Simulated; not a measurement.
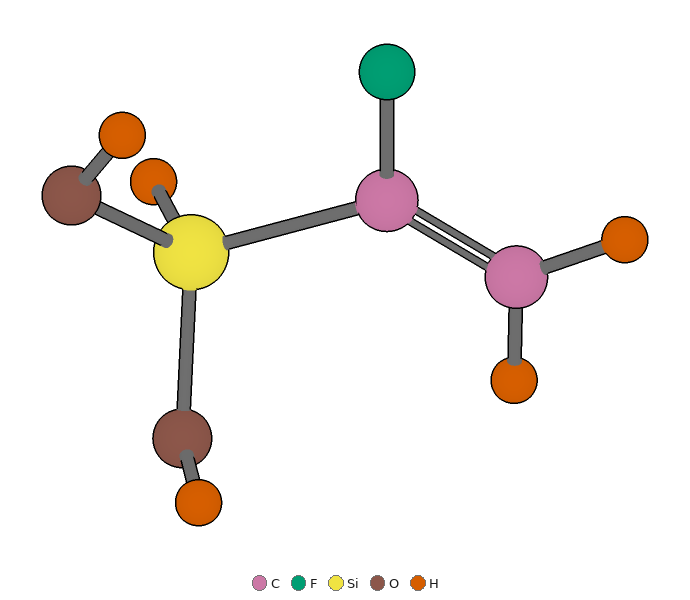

The picture comes from a calculation with the program.

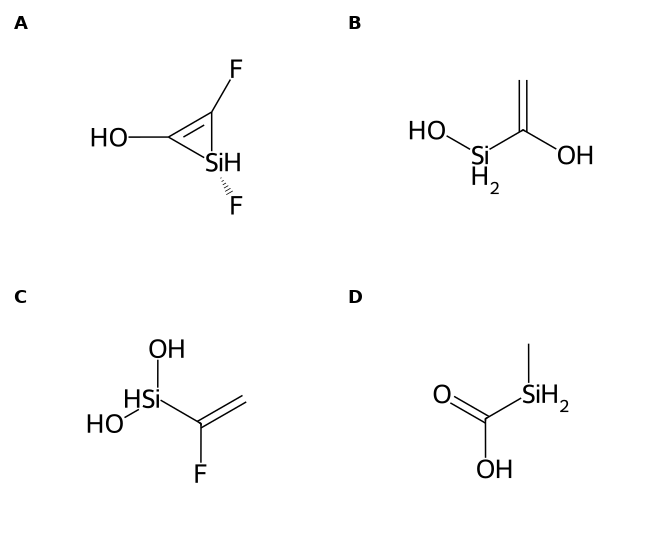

The first picture shows one of the molecules drawn in the second. Which?

C, `C=C(F)[SiH](O)O`.

Timing: 4 timed runs behind this (inputs of 8 to 11 atoms) took 7 to 36 s of wall time each, on 4 threads of various Arm Neoverse processors. The hosts were shared with other jobs. The program was a development build.
